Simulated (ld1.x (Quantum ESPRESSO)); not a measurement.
# A PAW potential for Ir, from input to tests

Do these settings give a usable potential? It is generated, then checked for transferability, scattering, ghosts and hardness.

Method: ld1.x (Quantum ESPRESSO) 7.5, PBEsol, scalar-relativistic.

### 1 The atom and the settings

The settings as typed:

```
element                 : iridium (Ir, Z = 77)
type                    : PAW
frozen core             : [Kr] 4d10
valence charge          : 31
reference configuration : 4f14 5s2 5p6 5d7 6s2 6p0
partial waves           : 5s (bound): rcut 1.45, rcutus 1.60 bohr; 6s (bound): rcut 1.45, rcutus 1.60 bohr; 5p (bound): rcut 1.60, rcutus 1.85 bohr; 6p (bound, empty): rcut 1.60, rcutus 1.85 bohr; 5d (bound): rcut 1.70, rcutus 2.30 bohr; 5d channel at -0.15 Ry: rcut 1.70, rcutus 2.30 bohr; 4f (bound): rcut 0.65, rcutus 0.90 bohr; 4f channel at -4.05 Ry: rcut 0.65, rcutus 0.90 bohr
local potential         : all-electron potential smoothed inside 1.70 bohr (lloc = -1)
core correction         : Bessel-smoothed model core inside 0.65 bohr
augmentation charge     : BESSEL, radius 0.55 bohr
```

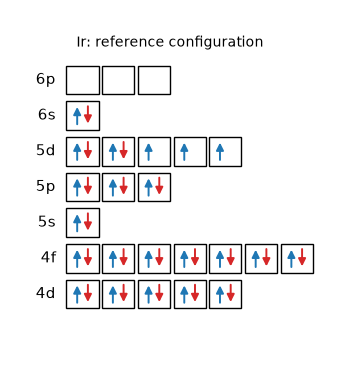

The outer shells as boxes. The arrows follow Hund's rule for the drawing; the calculation itself is spin-unpolarised.

An earlier all-electron run gives the scale for the radii.

All-electron outer shells of the reference configuration (PBEsol, scalar-relativistic, ld1.x):

```tsv
shell	level (eV)	outermost node (bohr)	outermost maximum (bohr)
4p	-496.45	0.23	0.42
4d	-290.83	0.21	0.42
5s	-98.04	0.50	0.89
4f	-62.24	–	0.39
5p	-54.72	0.54	1.01
5d	-7.18	0.59	1.31
6s	-6.37	1.17	2.38
6p	-1.18	1.39	3.43
```

### 2 The generation run

Ir.in reads:

```
 &input
   title='Ir', zed=77., rel=1, dft='PBESOL', iswitch=3,
   config='[Xe] 4f14 5d7 6s2 6p0',
   nld=4, rlderiv=2.50, eminld=-9.0, emaxld=5.0, deld=0.04
 /
 &inputp
   pseudotype=3, lpaw=.true., tm=.true., lloc=-1, rcloc=1.70,
   nlcc=.true., new_core_ps=.true., rcore=0.65,
   which_augfun='BESSEL', rmatch_augfun=0.55,
   file_pseudopw='Ir.UPF', file_wfcaegen='ae.wfc', file_wfcncgen='nc.wfc', file_beta='beta', file_chi='chi', file_wfcusgen='us.wfc'
 /
8
5S  1  0   2.00   0.00  1.45  1.60  0.0
6S  2  0   2.00   0.00  1.45  1.60  0.0
5P  2  1   6.00   0.00  1.60  1.85  0.0
6P  3  1   0.00   0.00  1.60  1.85  0.0
5D  3  2   7.00   0.00  1.70  2.30  0.0
5D  3  2   0.00  -0.15  1.70  2.30  0.0
4F  4  3  14.00   0.00  0.65  0.90  0.0
4F  4  3   0.00  -4.05  0.65  0.90  0.0
 &test
   configts(1)='4f14 5s2 5p6 5d7 6s2 6p0'
 /
```

Launch:

```
$ ld1.x < Ir.in > Ir.out
```

The output, Ir.out (without the banner and most projector matrices):

```text
     Program LD1 v.7.5
     --------------------------- All-electron run ----------------------------

     Ir
     scalar relativistic calculation

     atomic number is 77.00
     dft =PBESOL   lsd =0 sic =0 latt =0  beta=0.20 tr2=1.0E-14
     Exchange-correlation= PBESOL
                           (   1   4  10   8   0   0   0)
     mesh =1277 r(mesh) = 100.10249 a.u. xmin = -7.00 dx = 0.01250
     1 Ry =  13.60569312 eV, c = 137.03599908

     n l     nl                  e(Ry)          e(Ha)          e(eV)
     1 0     1S 1( 2.00)     -5594.0849     -2797.0425    -76111.4027
     2 0     2S 1( 2.00)      -978.6108      -489.3054    -13314.6788
     2 1     2P 1( 6.00)      -850.1712      -425.0856    -11567.1679
     3 0     3S 1( 2.00)      -228.8751      -114.4376     -3114.0044
     3 1     3P 1( 6.00)      -191.3276       -95.6638     -2603.1449
     4 0     4S 1( 2.00)       -48.8016       -24.4008      -663.9799
     4 1     4P 1( 6.00)       -36.4881       -18.2440      -496.4457
     3 2     3D 1(10.00)      -150.0091       -75.0045     -2040.9777
     5 0     5S 1( 2.00)        -7.2056        -3.6028       -98.0372
     5 1     5P 1( 6.00)        -4.0218        -2.0109       -54.7200
     4 2     4D 1(10.00)       -21.3754       -10.6877      -290.8272
     4 3     4F 1(14.00)        -4.5746        -2.2873       -62.2412
     5 2     5D 1( 7.00)        -0.5274        -0.2637        -7.1757
     6 0     6S 1( 2.00)        -0.4685        -0.2343        -6.3746
     6 1     6P 1( 0.00)        -0.0864        -0.0432        -1.1753

     final scf error:  1.5E-15 reached in  29 iterations

     Etot =  -35645.010091 Ry,  -17822.505046 Ha, -484975.068666 eV

     Ekin =   39636.312895 Ry,   19818.156447 Ha,  539279.509771 eV
     Encl =  -88470.956069 Ry,  -44235.478034 Ha,-1203708.678568 eV
     Eh   =   13871.630101 Ry,    6935.815050 Ha,  188733.142268 eV
     Exc  =    -681.997018 Ry,    -340.998509 Ha,   -9279.042137 eV

     normalization and overlap integrals

     s(1S/1S) =  1.000000  <r> =   0.0174  <r2> =    0.0004  r(max) =   0.0108
     s(2S/2S) =  1.000000  <r> =   0.0736  <r2> =    0.0064  r(max) =   0.0620
     s(2P/2P) =  1.000000  <r> =   0.0662  <r2> =    0.0054  r(max) =   0.0514
     s(3S/3S) =  1.000000  <r> =   0.1905  <r2> =    0.0415  r(max) =   0.1749
     s(3P/3P) =  1.000000  <r> =   0.1914  <r2> =    0.0425  r(max) =   0.1749
     s(4S/4S) =  1.000000  <r> =   0.4234  <r2> =    0.2023  r(max) =   0.3990
     s(4P/4P) =  1.000000  <r> =   0.4507  <r2> =    0.2309  r(max) =   0.4195
     s(3D/3D) =  1.000000  <r> =   0.1733  <r2> =    0.0352  r(max) =   0.1414
     s(5S/5S) =  1.000000  <r> =   0.9773  <r2> =    1.0723  r(max) =   0.8880
     s(5P/5P) =  1.000000  <r> =   1.1336  <r2> =    1.4553  r(max) =   1.0062
     s(4D/4D) =  1.000000  <r> =   0.4785  <r2> =    0.2649  r(max) =   0.4247
     s(4F/4F) =  1.000000  <r> =   0.5352  <r2> =    0.3511  r(max) =   0.3940
     s(5D/5D) =  1.000000  <r> =   1.7201  <r2> =    3.5669  r(max) =   1.3083
     s(6S/6S) =  1.000000  <r> =   2.8841  <r2> =    9.5335  r(max) =   2.3838
     s(6P/6P) =  1.000000  <r> =   4.6016  <r2> =   25.3531  r(max) =   3.4253

     ------------------------ End of All-electron run ------------------------

     --------------------- Generating PAW atomic setup --------------------

      Generating local potential from pseudized AE potential:
      Matching radius rcloc =   1.7000

      Local pseudo, rcloc= 1.701 Estimated cut-off energy=     8.77 Ry

      Computing core charge for nlcc:

       r > 0.66 : true rho core
      Core charge pseudized with two Bessel functions
      Integrated core pseudo-charge :  25.92
      Wfc-us  5S rcutus= 1.618  Estimated cut-off energy=    21.41 Ry
      Wfc-us  6S rcutus= 1.618  Estimated cut-off energy=    43.17 Ry
      Wfc-us  5P rcutus= 1.833  Estimated cut-off energy=    25.67 Ry
      Wfc-us  6P rcutus= 1.833  Estimated cut-off energy=    47.46 Ry
      Wfc-us  5D rcutus= 2.296  Estimated cut-off energy=    22.29 Ry
      Wfc-us  5D rcutus= 2.296  Estimated cut-off energy=    25.38 Ry
      Wfc-us  4F rcutus= 0.910  Estimated cut-off energy=   194.63 Ry
      Wfc-us  4F rcutus= 0.910  Estimated cut-off energy=   201.83 Ry

     Required augmentation: BESSEL   radius:    0.550000
     Suggested rho cutoff for augmentation: 506.97 Ry

     Estimated PAW energy =-1566.263731 Ryd

     The PAW screened D coefficients
     8.27260     4.84904     0.00000     0.00000     0.00000     0.00000
     0.00000     0.00000
     4.84904     2.22429     0.00000     0.00000     0.00000     0.00000
     0.00000     0.00000
     0.00000     0.00000    -0.26786     0.88282     0.00000     0.00000
     0.00000     0.00000
     0.00000     0.00000     0.88282     0.26038     0.00000     0.00000
     0.00000     0.00000
     0.00000     0.00000     0.00000     0.00000    -0.32025    -0.16118
     0.00000     0.00000
     0.00000     0.00000     0.00000     0.00000    -0.16118    -0.07758
     0.00000     0.00000
     0.00000     0.00000     0.00000     0.00000     0.00000     0.00000
   -13.82203    -7.08491
     0.00000     0.00000     0.00000     0.00000     0.00000     0.00000
    -7.08491    -3.64002

     The PAW descreened D coefficients (US)
   -15.37236   -10.15266     0.00000     0.00000     0.00000     0.00000
     0.00000     0.00000
   -10.15266    -5.95714     0.00000     0.00000     0.00000     0.00000
     0.00000     0.00000
     0.00000     0.00000     5.98587    -6.44779     0.00000     0.00000
     0.00000     0.00000
     0.00000     0.00000    -6.44779    -4.67216     0.00000     0.00000
     0.00000     0.00000
     0.00000     0.00000     0.00000     0.00000    15.32174     9.29598
     0.00000     0.00000
     0.00000     0.00000     0.00000     0.00000     9.29598     5.63949
     0.00000     0.00000
     0.00000     0.00000     0.00000     0.00000     0.00000     0.00000
     8.62891     4.87114
     0.00000     0.00000     0.00000     0.00000     0.00000     0.00000
     4.87114     2.73319

     ------------------- End of pseudopotential generation -------------------

     [... the all-electron block is printed once more ...]


     Computing logarithmic derivative in   2.49045
     Computing logarithmic derivative in   2.49045
     Computing the partial wave expansion
     R is outside the sphere for l=    0 j= 0.00
     R is outside the sphere for l=    0 j= 0.00
     R is outside the sphere for l=    1 j= 0.00
     R is outside the sphere for l=    1 j= 0.00
     R is outside the sphere for l=    2 j= 0.00
     R is outside the sphere for l=    2 j= 0.00
     R is outside the sphere for l=    3 j= 0.00
     R is outside the sphere for l=    3 j= 0.00

     ---------------------- Testing the pseudopotential ----------------------

     Ir
     scalar relativistic calculation

     atomic number is 77.00   valence charge is 31.00
     dft = SLA  PW   PSX  PSC   lsd =0 sic =0 latt =0  beta=0.20 tr2=1.0E-14
     mesh =1277 r(mesh) = 100.10249 xmin = -7.00 dx = 0.01250

     n l     nl             e AE (Ry)        e PS (Ry)    De AE-PS (Ry)
     4 3     4F   1(14.00)       -4.57464       -4.57514        0.00050
     1 0     5S   1( 2.00)       -7.20560       -7.20550       -0.00011
     2 1     5P   1( 6.00)       -4.02184       -4.02189        0.00005
     3 2     5D   1( 7.00)       -0.52741       -0.52745        0.00004
     2 0     6S   1( 2.00)       -0.46853       -0.46846       -0.00006
     3 1     6P   1( 0.00)       -0.08638       -0.08635       -0.00003

     eps = 1.0E-15  iter = 18

     Etot =  -35645.010091 Ry,  -17822.505046 Ha, -484975.068666 eV
     Etotps = -1566.263586 Ry,    -783.131793 Ha,  -21310.101706 eV

     Ekin =    1618.206008 Ry,     809.103004 Ha,   22016.814359 eV
     Encl =   -3398.589904 Ry,   -1699.294952 Ha,  -46240.171284 eV
     Ehrt =     896.115787 Ry,     448.057893 Ha,   12192.276396 eV
     Ecxc =    -681.995477 Ry,    -340.997739 Ha,   -9279.021177 eV
     (Ecc =    -122.228689 Ry,     -61.114344 Ha,   -1663.006027 eV)

     ---------------------- End of pseudopotential test ----------------------
```

Run time: 2.8 s. Hardware: 1 thread of Neoverse-V1, shared host. (Generation and the later configuration tests together.)

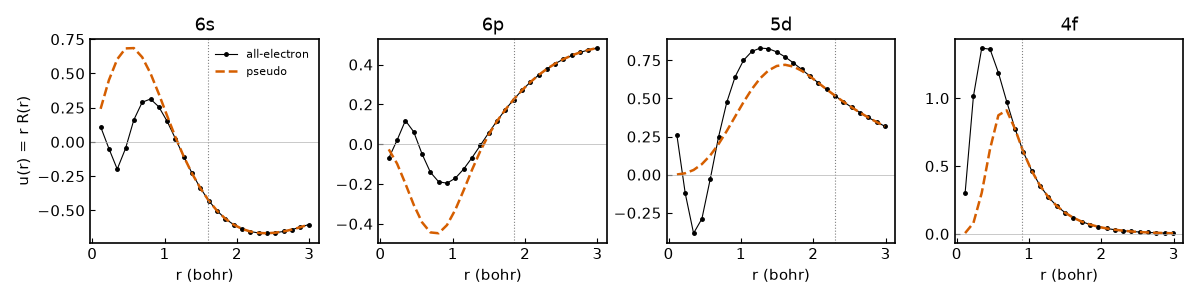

All-electron and pseudo partial waves (6s, 6p, 5d, 4f), with the matching radii dotted. The curves join 26 sampled radii, too few to resolve the innermost nodes.

### 3 Testing the new file in other configurations

Ir.test.in reads:

```
 &input
   title='Ir', zed=77., rel=1, dft='PBESOL', iswitch=2,
   config='[Xe] 4f14 5d7 6s2 6p0'
 /
 &test
   file_pseudo='Ir.UPF', nconf=8,
   configts(1)='4f14 5s2 5p6 5d7 6s2 6p0',
   configts(2)='4f14 5s2 5p6 5d7 6s1 6p0',
   configts(3)='4f14 5s2 5p6 5d7 6s0 6p0',
   configts(4)='4f14 5s2 5p6 5d6 6s0 6p0',
   configts(5)='4f14 5s2 5p6 5d7 6s0 6p2',
   configts(6)='4f13 5s2 5p6 5d8 6s2 6p0',
   configts(7)='4f14 5s2 5p6 5d7 6s1.5 6p0',
   configts(8)='4f14 5s2 5p6 5d6 6s2 6p1'
 /
```

Launch:

```
$ ld1.x < Ir.test.in > Ir.test.out
```

Ir.test.out, the pseudopotential blocks, each with the warnings that came before it:

```text
     ---------------------- Testing the pseudopotential ----------------------

     Ir
     scalar relativistic calculation

     atomic number is 77.00   valence charge is 31.00
     dft =SLA  PW   PSX  PSC   lsd =0 sic =0 latt =0  beta=0.20 tr2=1.0E-14
     mesh =1277 r(mesh) = 100.10249 xmin = -7.00 dx = 0.01250

     n l     nl             e AE (Ry)        e PS (Ry)    De AE-PS (Ry)
     4 3     4F   1(14.00)       -4.57464       -4.57514        0.00050
     1 0     5S   1( 2.00)       -7.20560       -7.20550       -0.00011
     2 1     5P   1( 6.00)       -4.02184       -4.02189        0.00005
     3 2     5D   1( 7.00)       -0.52741       -0.52745        0.00004
     2 0     6S   1( 2.00)       -0.46853       -0.46846       -0.00006
     3 1     6P   1( 0.00)       -0.08638       -0.08635       -0.00003

     eps = 2.1E-16  iter = 18

     Etot =  -35645.010091 Ry,  -17822.505046 Ha, -484975.068666 eV
     Etotps = -1566.263587 Ry,    -783.131793 Ha,  -21310.101711 eV

     Ekin =    1618.206009 Ry,     809.103005 Ha,   22016.814370 eV
     Encl =   -3398.589905 Ry,   -1699.294953 Ha,  -46240.171304 eV
     Ehrt =     896.115787 Ry,     448.057893 Ha,   12192.276400 eV
     Ecxc =    -681.995477 Ry,    -340.997739 Ha,   -9279.021177 eV
     (Ecc =    -122.228689 Ry,     -61.114344 Ha,   -1663.006027 eV)

     ---------------------- End of pseudopotential test ----------------------

     Warning: n=4, l=3 expected 0 nodes, found 1
     ---------------------- Testing the pseudopotential ----------------------

     Ir
     [...]
     n l     nl             e AE (Ry)        e PS (Ry)    De AE-PS (Ry)
     4 3     4F   1(14.00)       -5.18540       -5.13547       -0.04993  !
     1 0     5S   1( 2.00)       -7.81789       -7.82018        0.00229
     2 1     5P   1( 6.00)       -4.63627       -4.62747       -0.00880  !
     3 2     5D   1( 7.00)       -1.12932       -1.12420       -0.00511  !
     2 0     6S   1( 1.00)       -1.00062       -1.00687        0.00625  !
     3 1     6P   1( 0.00)       -0.52641       -0.53112        0.00471

     eps = 5.1E-15  iter = 27

     Etot =  -35644.280376 Ry,  -17822.140188 Ha, -484965.140391 eV
     Etotps = -1565.530945 Ry,    -782.765473 Ha,  -21300.133614 eV
     dEtot_ae =       0.729715 Ry
     dEtot_ps =       0.732642 Ry,   Delta E=      -0.002927 Ry

     [...]
     ---------------------- End of pseudopotential test ----------------------

     ---------------------- Testing the pseudopotential ----------------------

     Ir
     [...]
     n l     nl             e AE (Ry)        e PS (Ry)    De AE-PS (Ry)
     4 3     4F   1(14.00)       -5.87306       -5.96761        0.09455  !
     1 0     5S   1( 2.00)       -8.50571       -8.50497       -0.00074
     2 1     5P   1( 6.00)       -5.32495       -5.33781        0.01286  !
     3 2     5D   1( 7.00)       -1.79637       -1.80622        0.00985  !
     2 0     6S   1( 0.00)       -1.57837       -1.57341       -0.00496
     3 1     6P   1( 0.00)       -1.02518       -1.01118       -0.01399  !

     eps = 6.3E-15  iter = 47

     Etot =  -35642.994466 Ry,  -17821.497233 Ha, -484947.644695 eV
     Etotps = -1564.267431 Ry,    -782.133716 Ha,  -21282.942632 eV
     dEtot_ae =       2.015625 Ry
     dEtot_ps =       1.996156 Ry,   Delta E=       0.019469 Ry

     [...]
     ---------------------- End of pseudopotential test ----------------------

     ---------------------- Testing the pseudopotential ----------------------

     Ir
     [...]
     n l     nl             e AE (Ry)        e PS (Ry)    De AE-PS (Ry)
     4 3     4F   1(14.00)       -6.91072       -6.99510        0.08438  !
     1 0     5S   1( 2.00)       -9.52675       -9.52811        0.00136
     2 1     5P   1( 6.00)       -6.32660       -6.34113        0.01453  !
     3 2     5D   1( 6.00)       -2.71335       -2.72516        0.01182  !
     2 0     6S   1( 0.00)       -2.30629       -2.30005       -0.00624  !
     3 1     6P   1( 0.00)       -1.65218       -1.63871       -0.01347  !

     eps = 3.7E-16  iter = 24

     Etot =  -35640.747362 Ry,  -17820.373681 Ha, -484917.071282 eV
     Etotps = -1562.008717 Ry,    -781.004359 Ha,  -21252.211260 eV
     dEtot_ae =       4.262729 Ry
     dEtot_ps =       4.254870 Ry,   Delta E=       0.007859 Ry

     [...]
     ---------------------- End of pseudopotential test ----------------------

     ---------------------- Testing the pseudopotential ----------------------

     Ir
     [...]
     n l     nl             e AE (Ry)        e PS (Ry)    De AE-PS (Ry)
     4 3     4F   1(14.00)       -4.83520       -4.79062       -0.04458  !
     1 0     5S   1( 2.00)       -7.46789       -7.46740       -0.00048
     2 1     5P   1( 6.00)       -4.28515       -4.27485       -0.01030  !
     3 2     5D   1( 7.00)       -0.76970       -0.76214       -0.00757  !
     2 0     6S   1( 0.00)       -0.64163       -0.64452        0.00289
     3 1     6P   1( 2.00)       -0.20910       -0.21029        0.00119

     eps = 5.6E-15  iter = 25

     Etot =  -35644.193209 Ry,  -17822.096604 Ha, -484963.954415 eV
     Etotps = -1565.444854 Ry,    -782.722427 Ha,  -21298.962285 eV
     dEtot_ae =       0.816882 Ry
     dEtot_ps =       0.818733 Ry,   Delta E=      -0.001850 Ry

     [...]
     ---------------------- End of pseudopotential test ----------------------
```

3 tests gave no usable energy difference (4f13 5s2 5p6 5d8 6s2 6p0; 4f14 5s2 5p6 5d7 6s1.5 6p0; 4f14 5s2 5p6 5d6 6s2 6p1); the test run stopped with "negative rho".

Energies count from the reference configuration 4f14 5s2 5p6 5d7 6s2 6p0; the error is all-electron less pseudo. A star marks tests that logged a warning.

```tsv
valence configuration	charge	ΔE all-electron (eV)	error AE − PS (meV)
4f14 5s2 5p6 5d7 6s1 6p0 *	+1	9.928	-40
4f14 5s2 5p6 5d7 6s0 6p0	+2	27.424	+265
4f14 5s2 5p6 5d6 6s0 6p0	+3	57.997	+107
4f14 5s2 5p6 5d7 6s0 6p2	0	11.114	-25
```

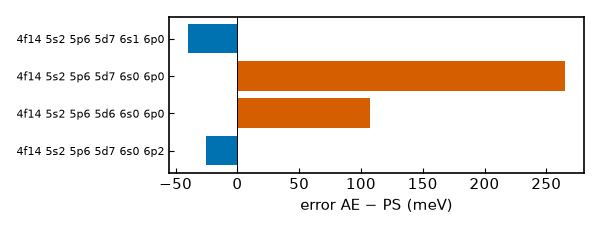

Error of the potential in each test configuration.

### 4 Scattering by logarithmic derivatives

Taken from the files of the generation run. The phase is arctan(r·u′/u) with u = r·R, unwrapped, with energies in Ry. A pole is an energy at which the radial function vanishes at the test radius. The pseudo phase is shifted by a multiple of π to meet the all-electron one at the reference energy. Levels narrower than the energy grid can be missing from the poles. Left out: p, where the overlap operator is not positive , so their phases aren't trusted. The last column is the largest difference on the grid between −1 and +1 Ry.

```tsv
channel	radius (bohr)	reference (Ry)	poles AE	poles PS	window around the reference with phases within 0.05 rad (Ry)	largest difference near zero (rad)
s	2.49	-0.47	-7.18, 2.21	-7.18, 2.22	the whole range	0.000
d	2.49	-0.53	0.00	0.00	the whole range	0.001
f	2.49	-4.57	-4.58, 4.03	-4.58, 4.09	the whole range	0.001
```

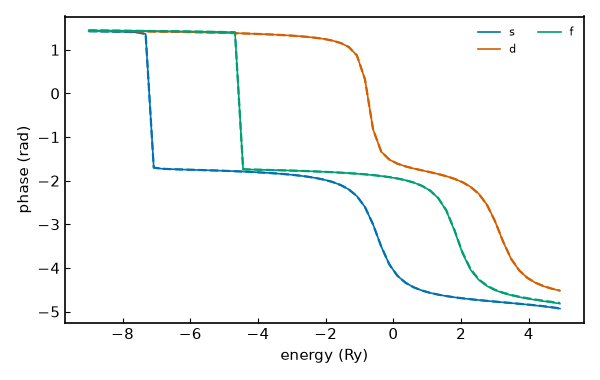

All-electron (solid) and pseudo (dashed) phases against energy.

### 5 Cutoff and ghost test in a Bessel basis

This step uses the generator's waves and projectors in a separate script. Basis: spherical Bessel functions vanishing at 20 bohr, q² up to the cutoff; potential fixed at the reference.

No cutoffs are read. The overlap operator is not positive in p (lowest eigenvalue -0.266), so the test is not defined there. The ghost test is not conclusive.

### 6 What came out

| quantity | value |
| --- | --- |
| cutoffs | not determined |
| bound ghosts | not determined |
| largest test error (AE − PS) | +265 meV, for 4f14 5s2 5p6 5d7 6s0 6p0 (3 tests unsolved) |
| largest phase difference near zero energy, channels read | 0.001 rad |
| lowest eigenvalue of the overlap (Bessel basis) | -0.266 (p) |

What this shows: The overlap operator is not positive definite in p, so a plane-wave run would break down once the basis is large enough. The worst unpolarised test, 4f14 5s2 5p6 5d7 6s0 6p0, is off by 265 meV on 27.4 eV; by total energies transferability rates as poor. The test run broke off, so later configurations gave nothing; the verdict rests on few tests. No cutoffs are read. Ghosts could not be judged. Near zero energy the phases of the channels with partial waves that could be evaluated agree within 0.001 rad.
